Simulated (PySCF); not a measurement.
**What a change does: NMR shielding calculation on CH₇BP₂**

System: CH₇BP₂, SMILES CB(P)P.
Method of run A: GIAO LDA/pcSseg-1 NMR shielding, non-relativistic, gas phase (PySCF 2.14.0).

The geometry comes from this level: GFN2-xTB. Text and figures count atoms from 1; the logs count them from 0 in places.

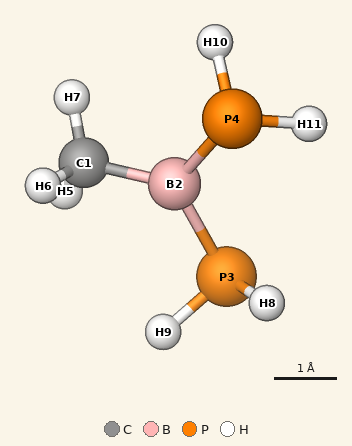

The input geometry (ball-and-stick view, seen at a tilt; atoms are numbered from 1 in the order of the input).

**The input, run A**
```
{"job": {"kind": "nmr", "xc": "LDA", "basis": "pcSseg-1", "pop": false, "grid": 4}, "charge": 0, "multiplicity": 1}
C     -0.265465     1.367491     0.486311
B      0.032861    -0.082564    -0.053887
P     -1.230143    -0.980061    -1.132498
P      1.631573    -0.978724     0.400774
H     -1.028921     1.889202    -0.090040
H     -0.642867     1.293328     1.508563
H      0.617468     2.004430     0.537376
H     -1.113058    -2.247812    -0.590114
H     -2.384625    -0.651323    -0.446581
H      2.541712     0.030383     0.148720
H      1.846889    -1.641679    -0.794587
```

The first line tells a small driver script what to run in PySCF; the rest is the geometry in Å.

Launched with:
```bash
OMP_NUM_THREADS=1 python <driver script> task.json out
```

Hardware: 1 CPU thread, shared host.

**Output (run A)**
```
coarse grid: 9760 points
cycle   1  E = -746.5392577184  dE =  1.214e-01  |g| = 4.945e-01  |ddm| = 2.931e+00
cycle   2  E = -746.4165300045  dE =  1.227e-01  |g| = 7.924e-01  |ddm| = 1.434e+00
cycle   3  E = -746.6039903236  dE = -1.875e-01  |g| = 1.211e-01  |ddm| = 1.095e+00
cycle   4  E = -746.6089028894  dE = -4.913e-03  |g| = 4.890e-02  |ddm| = 2.495e-01
cycle   5  E = -746.6095347672  dE = -6.319e-04  |g| = 9.370e-03  |ddm| = 5.528e-02
cycle   6  E = -746.6095581484  dE = -2.338e-05  |g| = 4.386e-03  |ddm| = 2.015e-02
cycle   7  E = -746.6095635509  dE = -5.403e-06  |g| = 5.200e-04  |ddm| = 6.644e-03
final grid: 224816 points
cycle   8  E = -746.6240888815  dE = -1.502e-05  |g| = 3.804e-03  |ddm| = 1.748e-02
cycle   9  E = -746.6240833690  dE =  5.513e-06  |g| = 6.015e-03  |ddm| = 7.965e-03
cycle  10  E = -746.6240924746  dE = -9.106e-06  |g| = 4.938e-04  |ddm| = 5.303e-03
cycle  11  E = -746.6240925581  dE = -8.358e-08  |g| = 1.613e-04  |ddm| = 9.832e-04
cycle  12  E = -746.6240925654  dE = -7.226e-09  |g| = 5.424e-05  |ddm| = 2.537e-04
cycle  13  E = -746.6240925664  dE = -1.017e-09  |g| = 7.055e-06  |ddm| = 9.443e-05
cycle  14  E = -746.6240925664  dE = -1.648e-11  |g| = 1.203e-06  |ddm| = 1.065e-05
converged SCF energy = -746.6240925664

GIAO shielding tensors (ppm)
atom      isotropic    diamagn.    paramagn.     s11        s22        s33       span
  0 C      163.897     250.634     -86.738    137.008    172.377    182.304     45.296
  1 B      -10.948     198.014    -208.962    -96.728    -65.157    129.039    225.767
  2 P      488.307     968.688    -480.381    391.151    467.934    605.835    214.683
  3 P      485.677     968.560    -482.883    382.537    465.243    609.253    226.716
  4 H       29.503      30.311      -0.808     25.521     29.275     33.713      8.192
  5 H       30.094      29.576       0.518     26.600     27.826     35.855      9.254
  6 H       29.636      30.269      -0.633     25.474     28.882     34.552      9.078
  7 H       28.177      29.814      -1.637     23.278     27.277     33.977     10.699
  8 H       28.432      29.970      -1.538     23.914     25.921     35.460     11.546
  9 H       28.432      29.819      -1.387     23.830     25.825     35.642     11.812
 10 H       28.138      29.709      -1.571     23.261     27.417     33.736     10.475
```

The input of run B differs as follows (lines with − go, lines with + come):
```diff
-"basis": "pcSseg-1"
-"pop": false
-"grid": 4
+"basis": "ANO-RCC-VDZP"
+"pop": true
```

Predict how the results change.

The total energy of run B is 214.6 kcal/mol higher, which measures the change of basis and not a stability. The HOMO goes from −6.35 to −6.28 eV. The LUMO goes from −2.39 to −2.31 eV. The dipole moment goes from 0.76 to 0.82 D. Of all shieldings, the largest change is that of P3 and P4, by +76.6 ppm. The SCF takes 13 iterations against 14. The basis functions go from 117 to 99.

**Output (run B)**
```
coarse grid: 9760 points
cycle   1  E = -746.2105241119  dE =  1.484e-01  |g| = 4.988e-01  |ddm| = 4.261e+00
cycle   2  E = -746.0621714795  dE =  1.484e-01  |g| = 8.363e-01  |ddm| = 1.581e+00
cycle   3  E = -746.2791009975  dE = -2.169e-01  |g| = 1.305e-01  |ddm| = 1.231e+00
cycle   4  E = -746.2852425830  dE = -6.142e-03  |g| = 3.771e-02  |ddm| = 2.403e-01
cycle   5  E = -746.2856488287  dE = -4.062e-04  |g| = 1.319e-02  |ddm| = 5.310e-02
cycle   6  E = -746.2857063882  dE = -5.756e-05  |g| = 2.464e-03  |ddm| = 1.786e-02
cycle   7  E = -746.2857085717  dE = -2.184e-06  |g| = 7.602e-04  |ddm| = 5.182e-03
final grid: 83872 points
cycle   8  E = -746.2821535184  dE = -1.507e-05  |g| = 3.797e-03  |ddm| = 3.393e-02
cycle   9  E = -746.2821482976  dE =  5.221e-06  |g| = 5.849e-03  |ddm| = 8.519e-03
cycle  10  E = -746.2821571298  dE = -8.832e-06  |g| = 4.414e-04  |ddm| = 5.534e-03
cycle  11  E = -746.2821572026  dE = -7.284e-08  |g| = 1.219e-04  |ddm| = 8.434e-04
cycle  12  E = -746.2821572071  dE = -4.440e-09  |g| = 4.592e-05  |ddm| = 1.934e-04
cycle  13  E = -746.2821572079  dE = -8.229e-10  |g| = 5.360e-06  |ddm| = 7.689e-05
converged SCF energy = -746.2821572079

GIAO shielding tensors (ppm)
atom      isotropic    diamagn.    paramagn.     s11        s22        s33       span
  0 C      168.863     238.903     -70.041    143.724    176.820    186.043     42.319
  1 B       -6.785     191.858    -198.643    -92.182    -56.127    127.953    220.134
  2 P      564.898     981.622    -416.724    470.482    549.789    674.424    203.941
  3 P      562.272     981.760    -419.488    463.536    540.905    682.375    218.839
  4 H       29.303      29.197       0.106     25.473     29.206     33.230      7.757
  5 H       30.001      28.563       1.438     26.613     27.828     35.562      8.949
  6 H       29.505      29.194       0.310     25.371     28.863     34.279      8.908
  7 H       28.171      31.127      -2.956     23.203     27.802     33.509     10.306
  8 H       28.514      31.453      -2.938     23.992     26.213     35.338     11.346
  9 H       28.501      31.397      -2.896     23.902     26.053     35.548     11.647
 10 H       28.138      31.046      -2.908     23.191     27.981     33.243     10.053
```

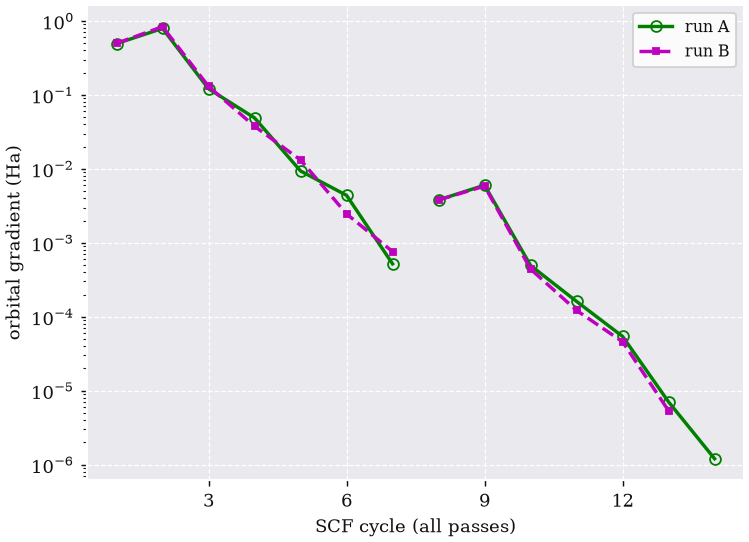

Convergence of the two runs: orbital gradient against the SCF cycle. A break in a curve parts two SCF passes (coarse and final grid). Run A takes 14 cycles in all, and run B takes 13.

**The two runs side by side**

| quantity | run A | run B |
| --- | --- | --- |
| outcome | converged | converged |
| total energy (hartree) | −746.624093 | −746.282157 |
| HOMO (eV) | −6.35 | −6.28 |
| LUMO (eV) | −2.39 | −2.31 |
| dipole moment (D) | 0.76 | 0.82 |
| shielding of C1 (ppm) | 163.9 | 168.9 |
| shielding of B2 (ppm) | −10.9 | −6.8 |
| shielding of P3 (ppm) | 488.3 | 564.9 |
| shielding of P4 (ppm) | 485.7 | 562.3 |
| shielding of H5 (ppm) | 29.5 | 29.3 |
| shielding of H6 (ppm) | 30.1 | 30.0 |
| shielding of H7 (ppm) | 29.6 | 29.5 |
| SCF iterations | 14 | 13 |
| basis functions | 117 | 99 |
| wall time (shared host) | 12 s | 28 s |

Hardware used for the timed runs behind this: one thread of Intel Xeon Platinum 8488C. The machines were shared with other jobs.
